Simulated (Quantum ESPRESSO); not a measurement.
# Conductance against width: CaO(001) barriers between ZrN(100) leads, part 3 of 4

How fast does transmission decay with width? The series: CaO(001) barriers between ZrN(100) leads.

Quantum ESPRESSO 7.5; plane-wave DFT, PBE, PseudoDojo norm-conserving pseudopotentials.

So far. Step 2 (SCF with pw.x, 1 layer): The run needed 18 iterations to bring the estimated error under 1e-07 Ry; the largest force on any atom, held or free, is 0.61 eV/Å. Step 3 (Transmission with pwcond.x, 1 layer): The run is unpolarised; a magnetic state was not tried, may lie lower and would change T.

## (4) SCF with pw.x, 2 layers

System of this step: 2 layers of CaO(001) between ZrN(100) leads. The cell holds 28 atoms: 12 Zr, 12 N, 2 Ca and 2 O. Its edges and angles: a = 3.253 Å, b = 3.253 Å, c = 32.958 Å, α = 90.0°, β = 90.0°, γ = 90.0°. It derives from CaO. Regions: left lead, 12 atoms (6 Zr and 6 N); channel, 4 atoms (2 Ca and 2 O); right lead, 12 atoms (6 Zr and 6 N). The structure is stacked along c, and the current runs across the ab planes.

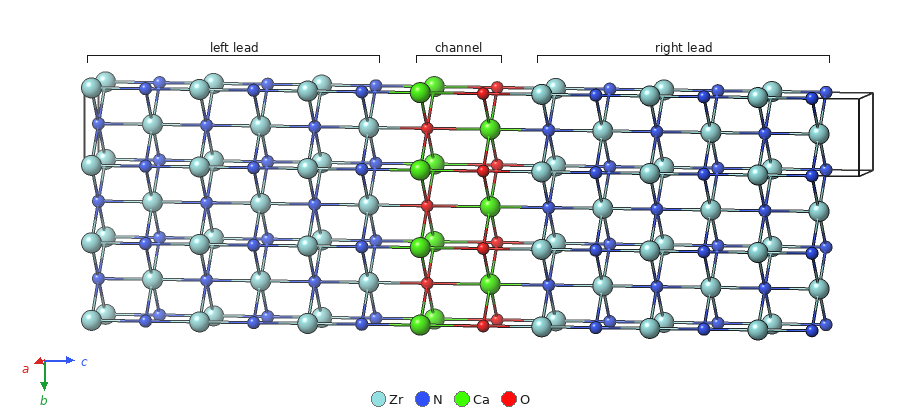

The cell of this step (zirconium light teal, nitrogen blue, calcium green, oxygen red). 1×3×1 cells are drawn. Some periodic images of atoms are drawn too.

Input file j1.scf.in:

```
&control
  prefix = 'j1.scf'
  outdir = './out'
  pseudo_dir = './pseudo'
  calculation = 'scf'
  tprnfor = .true.
/
&system
  ibrav = 0
  nat = 28
  ntyp = 4
  ecutwfc = 72
  ecutrho = 288
  occupations = 'smearing'
  smearing = 'mv'
  degauss = 0.01
/
&electrons
  conv_thr = 1e-07
  mixing_beta = 0.25
  electron_maxstep = 120
  mixing_mode = 'local-TF'
/
ATOMIC_SPECIES
  Zr  91.2240  Zr.dojo-sr-pbe-0.4.1-standard.upf
  N   14.0070  N.dojo-sr-pbe-0.4.1-standard.upf
  Ca  40.0780  Ca.dojo-sr-pbe-0.4.1-standard.upf
  O   15.9990  O.dojo-sr-pbe-0.4.1-standard.upf
CELL_PARAMETERS angstrom
  3.25269119345812 0.00000000000000 0.00000000000000
  0.00000000000000 3.25269119345812 0.00000000000000
  0.00000000000000 0.00000000000000 32.95821852551985
ATOMIC_POSITIONS crystal
  Zr  0.000000000000 0.000000000000 0.000000000000
  N   0.500000000000 0.500000000000 0.000000000000
  Zr  0.500000000000 0.500000000000 0.069785325266
  N   0.000000000000 0.000000000000 0.069785325266
  Zr  0.000000000000 0.000000000000 0.139570650533
  N   0.500000000000 0.500000000000 0.139570650533
  Zr  0.500000000000 0.500000000000 0.209355975799
  N   0.000000000000 0.000000000000 0.209355975799
  Zr  0.000000000000 0.000000000000 0.279141301065
  N   0.500000000000 0.500000000000 0.279141301065
  Zr  0.500000000000 0.500000000000 0.348926626331
  N   0.000000000000 0.000000000000 0.348926626331
  Ca  0.000000000000 0.000000000000 0.424463313166
  O   0.500000000000 0.500000000000 0.424463313166
  Ca  0.500000000000 0.500000000000 0.505751361568
  O   0.000000000000 0.000000000000 0.505751361568
  Zr  0.000000000000 0.000000000000 0.581288048402
  N   0.500000000000 0.500000000000 0.581288048402
  Zr  0.500000000000 0.500000000000 0.651073373669
  N   0.000000000000 0.000000000000 0.651073373669
  Zr  0.000000000000 0.000000000000 0.720858698935
  N   0.500000000000 0.500000000000 0.720858698935
  Zr  0.500000000000 0.500000000000 0.790644024201
  N   0.000000000000 0.000000000000 0.790644024201
  Zr  0.000000000000 0.000000000000 0.860429349467
  N   0.500000000000 0.500000000000 0.860429349467
  Zr  0.500000000000 0.500000000000 0.930214674734
  N   0.000000000000 0.000000000000 0.930214674734
K_POINTS automatic
  7 7 1 0 0 0
```

Launch:

```sh
OMP_NUM_THREADS=1 mpirun -n 8 pw.x -nk 2 -in j1.scf.in > j1.scf.out
```

Log:

```text
[banner, memory and clock lines left out]
Program PWSCF v.7.5 starts
[...]
Message from routine setup:
[...]
number of electrons       =       236.00
     number of Kohn-Sham states=          142
     kinetic-energy cutoff     =      72.0000  Ry
     charge density cutoff     =     288.0000  Ry
[...]
number of k points=    10  Marzari-Vanderbilt smearing, width (Ry)=  0.0100
[...]
Dense  grid:   194549 G-vectors     FFT dimensions: (  36,  36, 360)
[...]
Starting wfcs are  186 randomized atomic wfcs
[...]
estimated scf accuracy    <       8.43245926 Ry
[...]
estimated scf accuracy    <       4.01311873 Ry
[...]
estimated scf accuracy    <       0.23010652 Ry
[...]
estimated scf accuracy    <       0.17788285 Ry
[...]
estimated scf accuracy    <       0.16425719 Ry
[...]
estimated scf accuracy    <       0.06534938 Ry
[...]
estimated scf accuracy    <       0.06379770 Ry
[...]
estimated scf accuracy    <       0.05214977 Ry
[...]
estimated scf accuracy    <       0.04387000 Ry
[...]
estimated scf accuracy    <       0.01679529 Ry
[...]
estimated scf accuracy    <       0.00230269 Ry
[...]
estimated scf accuracy    <       0.00472941 Ry
[...]
estimated scf accuracy    <       0.01056828 Ry
[...]
estimated scf accuracy    <       0.00676767 Ry
[...]
estimated scf accuracy    <       0.00195168 Ry
[...]
estimated scf accuracy    <       0.00036417 Ry
[...]
estimated scf accuracy    <       0.00001846 Ry
[...]
estimated scf accuracy    <       0.00000633 Ry
[...]
estimated scf accuracy    <       0.00000177 Ry
[...]
estimated scf accuracy    <       0.00000118 Ry
[...]
estimated scf accuracy    <       0.00000060 Ry
[...]
the Fermi energy is    16.4977 ev
!    total energy              =   -1688.44556126 Ry
     estimated scf accuracy    <       0.00000001 Ry
     smearing contrib. (-TS)   =      -0.00031464 Ry
     internal energy E=F+TS    =   -1688.44524662 Ry
[...]
one-electron contribution =    -250.47650837 Ry
     hartree contribution      =     268.88917196 Ry
     xc contribution           =    -361.86899094 Ry
     ewald contribution        =   -1344.98891927 Ry
     convergence has been achieved in  22 iterations
[...]
Total force =     0.051810     Total SCF correction =     0.000347
[...]
```

Elapsed: 5.1 min, on 8 MPI ranks of Arm Neoverse V1, shared host; peak memory 1.9 GiB; 40 min of CPU time.

This step gave:

```
free energy  : -22972.4722 eV
Fermi energy : 16.50 eV
```

## (5) The open system, 2 layers

Input file j1.cond.in:

```
&inputcond
  outdir = './out'
  prefixt = 'j1.scf'
  tran_file = 'j1.cond.dat'
  bdl = 1.4142135624
  bds = 10.1325999210
  ikind = 1
  ewind = 4.0
  epsproj = 1e-05
  nz1 = 7
  energy0 = 0.4
  denergy = -0.4
/
15
  0.00000000 0.00000000 0.01562500
  0.00000000 0.12500000 0.06250000
  0.00000000 0.25000000 0.06250000
  0.00000000 0.37500000 0.06250000
  0.00000000 0.50000000 0.03125000
  0.12500000 0.12500000 0.06250000
  0.12500000 0.25000000 0.12500000
  0.12500000 0.37500000 0.12500000
  0.12500000 0.50000000 0.06250000
  0.25000000 0.25000000 0.06250000
  0.25000000 0.37500000 0.12500000
  0.25000000 0.50000000 0.06250000
  0.37500000 0.37500000 0.06250000
  0.37500000 0.50000000 0.06250000
  0.50000000 0.50000000 0.01562500
3
```

Launch:

```sh
OMP_NUM_THREADS=1 mpirun -n 8 pwcond.x -in j1.cond.in > j1.cond.out
```

Log:

```text
[banner, memory and clock lines left out]
Program PWCOND v.7.5 starts

          URL

     ./out/j1.scf.save/

     IMPORTANT: XC functional enforced from input :
     Exchange-correlation= PBE
                           (   1   4   3   4   0   0   0)
     Any further DFT definition will be discarded
     Please, verify this is what you really want

     Reading collected, re-writing distributed wavefunctions

===== INPUT FILE containing all the regions =====

     GEOMETRY:

     lattice parameter (alat)  =       6.1467  a.u.
[...]
T_tot    -0.40000      0.35181E-01

Note: The following floating-point exceptions are signalling: IEEE_UNDERFLOW_FLAG
Note: The following floating-point exceptions are signalling: IEEE_UNDERFLOW_FLAG
Note: The following floating-point exceptions are signalling: IEEE_UNDERFLOW_FLAG
Note: The following floating-point exceptions are signalling: IEEE_UNDERFLOW_FLAG
Note: The following floating-point exceptions are signalling: IEEE_UNDERFLOW_FLAG
Note: The following floating-point exceptions are signalling: IEEE_UNDERFLOW_FLAG
Note: The following floating-point exceptions are signalling: IEEE_UNDERFLOW_FLAG
Note: The following floating-point exceptions are signalling: IEEE_UNDERFLOW_FLAG
```

Wall time 1.8 min (8 MPI ranks); peak memory 0.69 GiB.

Numbers from this step:

* lead channels at the Fermi level, one spin: 1.375
* transmission at the Fermi level, one spin: 0.02474
* conductance: 0.02474 G₀

Per spin; mean over the k mesh across the current. Transmission, zone mean against energy, zero at the Fermi level:

```csv
energy (eV),"transmission, zone mean"
-0.400,0.0176
0.000,0.0247
0.400,0.0374
```

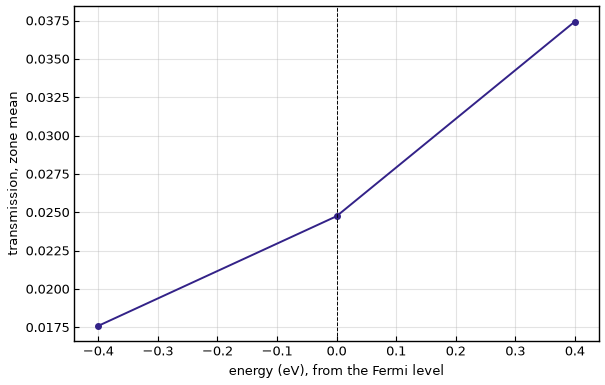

Transmission, zone mean against energy.

The run is unpolarised; a magnetic state was not tried, may lie lower and would change T.

T goes from 0.253 to 0.0247, a factor of 10.

## (6) Self-consistent run, 3 layers

System of this step: 3 layers of CaO(001) between ZrN(100) leads. The cell holds 32 atoms: 13 Zr, 13 N, 3 Ca and 3 O. Cell: a = 3.253 Å, b = 3.253 Å, c = 37.937 Å, α = 90.0°, β = 90.0°, γ = 90.0°. It derives from CaO. Regions: left lead, 12 atoms (6 Zr and 6 N); channel, 8 atoms (3 Ca, 3 O, 1 Zr and 1 N); right lead, 12 atoms (6 Zr and 6 N). The structure is stacked along c, and the current runs across the ab planes.

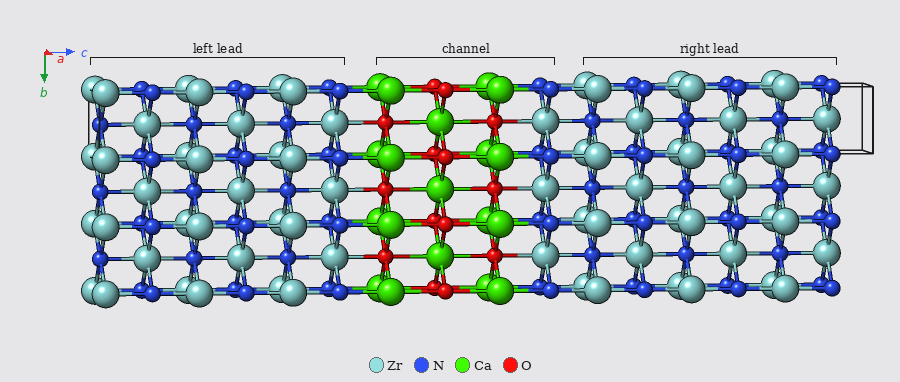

The cell of this step (zirconium light teal, nitrogen blue, calcium green, oxygen red). 1×3×1 cells are drawn. Some periodic images of atoms are drawn too.

Input file j2.scf.in:

```
&control
  prefix = 'j2.scf'
  outdir = './out'
  pseudo_dir = './pseudo'
  calculation = 'scf'
  tprnfor = .true.
/
&system
  ibrav = 0
  nat = 32
  ntyp = 4
  ecutwfc = 72
  ecutrho = 288
  occupations = 'smearing'
  smearing = 'mv'
  degauss = 0.01
/
&electrons
  conv_thr = 1e-07
  mixing_beta = 0.25
  electron_maxstep = 120
  mixing_mode = 'local-TF'
/
ATOMIC_SPECIES
  Zr  91.2240  Zr.dojo-sr-pbe-0.4.1-standard.upf
  N   14.0070  N.dojo-sr-pbe-0.4.1-standard.upf
  Ca  40.0780  Ca.dojo-sr-pbe-0.4.1-standard.upf
  O   15.9990  O.dojo-sr-pbe-0.4.1-standard.upf
CELL_PARAMETERS angstrom
  3.25269119345812 0.00000000000000 0.00000000000000
  0.00000000000000 3.25269119345812 0.00000000000000
  0.00000000000000 0.00000000000000 37.93732778827977
ATOMIC_POSITIONS crystal
  Zr  0.000000000000 0.000000000000 0.000000000000
  N   0.500000000000 0.500000000000 0.000000000000
  Zr  0.500000000000 0.500000000000 0.060626304858
  N   0.000000000000 0.000000000000 0.060626304858
  Zr  0.000000000000 0.000000000000 0.121252609717
  N   0.500000000000 0.500000000000 0.121252609717
  Zr  0.500000000000 0.500000000000 0.181878914575
  N   0.000000000000 0.000000000000 0.181878914575
  Zr  0.000000000000 0.000000000000 0.242505219433
  N   0.500000000000 0.500000000000 0.242505219433
  Zr  0.500000000000 0.500000000000 0.303131524291
  N   0.000000000000 0.000000000000 0.303131524291
  Ca  0.000000000000 0.000000000000 0.368754349528
  O   0.500000000000 0.500000000000 0.368754349528
  Ca  0.500000000000 0.500000000000 0.439373695142
  O   0.000000000000 0.000000000000 0.439373695142
  Ca  0.000000000000 0.000000000000 0.509993040756
  O   0.500000000000 0.500000000000 0.509993040756
  Zr  0.500000000000 0.500000000000 0.575615865992
  N   0.000000000000 0.000000000000 0.575615865992
  Zr  0.000000000000 0.000000000000 0.636242170850
  N   0.500000000000 0.500000000000 0.636242170850
  Zr  0.500000000000 0.500000000000 0.696868475709
  N   0.000000000000 0.000000000000 0.696868475709
  Zr  0.000000000000 0.000000000000 0.757494780567
  N   0.500000000000 0.500000000000 0.757494780567
  Zr  0.500000000000 0.500000000000 0.818121085425
  N   0.000000000000 0.000000000000 0.818121085425
  Zr  0.000000000000 0.000000000000 0.878747390283
  N   0.500000000000 0.500000000000 0.878747390283
  Zr  0.500000000000 0.500000000000 0.939373695142
  N   0.000000000000 0.000000000000 0.939373695142
K_POINTS automatic
  7 7 1 0 0 0
```

Launch:

```sh
OMP_NUM_THREADS=1 mpirun -n 8 pw.x -nk 2 -in j2.scf.in > j2.scf.out
```

Log:

```text
[banner, memory and clock lines left out]
Program PWSCF v.7.5 starts
[...]
Message from routine setup:
[...]
number of electrons       =       269.00
     number of Kohn-Sham states=          162
     kinetic-energy cutoff     =      72.0000  Ry
     charge density cutoff     =     288.0000  Ry
[...]
number of k points=    10  Marzari-Vanderbilt smearing, width (Ry)=  0.0100
[...]
Dense  grid:   224031 G-vectors     FFT dimensions: (  36,  36, 400)
[...]
Starting wfcs are  209 randomized atomic wfcs
[...]
estimated scf accuracy    <       9.79132196 Ry
[...]
estimated scf accuracy    <       4.70045866 Ry
[...]
estimated scf accuracy    <       0.35862514 Ry
[...]
estimated scf accuracy    <       0.28179607 Ry
[...]
estimated scf accuracy    <       0.23138671 Ry
[...]
estimated scf accuracy    <       0.07673562 Ry
[...]
estimated scf accuracy    <       0.08818090 Ry
[...]
estimated scf accuracy    <       0.10205144 Ry
[...]
estimated scf accuracy    <       0.07136795 Ry
[...]
estimated scf accuracy    <       0.07571539 Ry
[...]
estimated scf accuracy    <       0.02118759 Ry
[...]
estimated scf accuracy    <       0.01184175 Ry
[...]
estimated scf accuracy    <       0.00143379 Ry
[...]
estimated scf accuracy    <       0.00134157 Ry
[...]
estimated scf accuracy    <       0.00866319 Ry
[...]
estimated scf accuracy    <       0.00080698 Ry
[...]
estimated scf accuracy    <       0.00073895 Ry
[...]
estimated scf accuracy    <       0.00035497 Ry
[...]
estimated scf accuracy    <       0.00007685 Ry
[...]
estimated scf accuracy    <       0.00007018 Ry
[...]
estimated scf accuracy    <       0.00002573 Ry
[...]
estimated scf accuracy    <       0.00000568 Ry
[...]
estimated scf accuracy    <       0.00000134 Ry
[...]
estimated scf accuracy    <       0.00000188 Ry
[...]
estimated scf accuracy    <       0.00000016 Ry
[...]
the Fermi energy is    16.1611 ev
!    total energy              =   -1921.45426564 Ry
     estimated scf accuracy    <       0.00000003 Ry
     smearing contrib. (-TS)   =       0.00125051 Ry
     internal energy E=F+TS    =   -1921.45551615 Ry
[...]
one-electron contribution =    -461.65026227 Ry
     hartree contribution      =     392.57803250 Ry
     xc contribution           =    -411.41490309 Ry
     ewald contribution        =   -1440.96838328 Ry
     convergence has been achieved in  26 iterations
[...]
Total force =     0.055562     Total SCF correction =     0.000324
[...]
```

The job ended after 8.4 min (8 MPI ranks; peak memory 2.5 GiB; 67 min of CPU time).

Numbers from this step:

| Item | Value |
| --- | --- |
| free energy | -26142.7171 eV |
| Fermi energy | 16.16 eV |

## (7) Transmission with pwcond.x, 3 layers

j2.cond.in, as its differences from j1.cond.in of step 5:

```diff
@@ -2,6 +2,6 @@
   outdir = './out'
-  prefixt = 'j1.scf'
-  tran_file = 'j1.cond.dat'
+  prefixt = 'j2.scf'
+  tran_file = 'j2.cond.dat'
   bdl = 1.4142135624
-  bds = 10.1325999210
+  bds = 11.6633659741
   ikind = 1
```

Launch:

```sh
OMP_NUM_THREADS=1 mpirun -n 8 pwcond.x -in j2.cond.in > j2.cond.out
```

Log:

```text
[banner, memory and clock lines left out]
Program PWCOND v.7.5 starts

          URL

     ./out/j2.scf.save/

     IMPORTANT: XC functional enforced from input :
     Exchange-correlation= PBE
                           (   1   4   3   4   0   0   0)
     Any further DFT definition will be discarded
     Please, verify this is what you really want

     Reading collected, re-writing distributed wavefunctions

===== INPUT FILE containing all the regions =====

     GEOMETRY:

     lattice parameter (alat)  =       6.1467  a.u.
[...]
T_tot    -0.40000      0.38624E-02

Note: The following floating-point exceptions are signalling: IEEE_UNDERFLOW_FLAG
Note: The following floating-point exceptions are signalling: IEEE_UNDERFLOW_FLAG
Note: The following floating-point exceptions are signalling: IEEE_UNDERFLOW_FLAG
Note: The following floating-point exceptions are signalling: IEEE_UNDERFLOW_FLAG
Note: The following floating-point exceptions are signalling: IEEE_UNDERFLOW_FLAG
Note: The following floating-point exceptions are signalling: IEEE_UNDERFLOW_FLAG
Note: The following floating-point exceptions are signalling: IEEE_UNDERFLOW_FLAG
Note: The following floating-point exceptions are signalling: IEEE_UNDERFLOW_FLAG
```

Wall time 2.2 min (8 MPI ranks); peak memory 0.73 GiB; 18 min of CPU time.

Read from the output:

| Quantity | Value |
| --- | --- |
| transmission at the Fermi level, one spin | 0.003475 |
| conductance | 0.003475 G₀ |

Per spin; mean over the k mesh across the current. Transmission, zone mean against energy, zero at the Fermi level:

```csv
energy (eV),"transmission, zone mean"
-0.400,0.00193
0.000,0.00348
0.400,0.00777
```

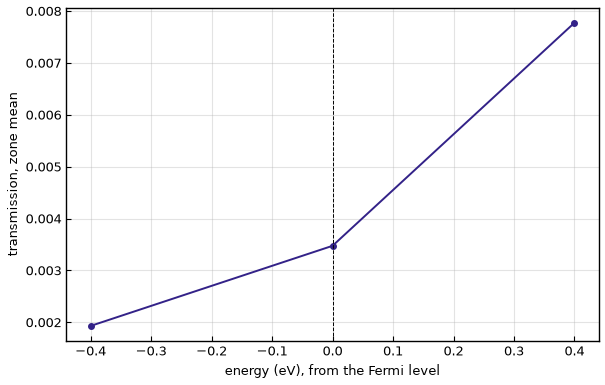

Transmission, zone mean, plotted against energy.

At 0.000 eV; k in fractions of b1, b2. Transmission by k point:

```csv
k1,k2,weight,t,channels
0,0,0.01562,5.22e-5,2
0,0.125,0.0625,1.29e-5,1
0,0.25,0.0625,2.85e-6,1
0,0.375,0.0625,0,0
0,0.5,0.03125,0,0
0.125,0.125,0.0625,1.54e-4,2
0.125,0.25,0.125,5.50e-5,2
0.125,0.375,0.125,1.29e-4,1
0.125,0.5,0.0625,0,0
0.25,0.25,0.0625,0.002076,1
0.25,0.375,0.125,0.002951,2
0.25,0.5,0.0625,0.001238,2
0.375,0.375,0.0625,0.01347,2
0.375,0.5,0.0625,0.02122,2
0.5,0.5,0.01562,0.04461,2
```

The run is unpolarised; a magnetic state was not tried, may lie lower and would change T.

T goes from 0.0247 to 0.00348, a factor of 7.1.

(Part 3 of 4 ends here.)

[Logs are printed without paths, hosts, clocks, repeated set-up lines and the standing remarks that a program may print on its own settings, such as how far it seeks lower states.]

[Hosts, paths, dates, database ids (printed as entryN), source tags and the programs' standing remarks are cut or masked in the printed files.]

[Maps of the electrostatic potential energy from the unnamed code leave out the sawtooth potential of an applied field or a dipole correction, so their vacuum need not be flat; planar profiles and work functions include it.]
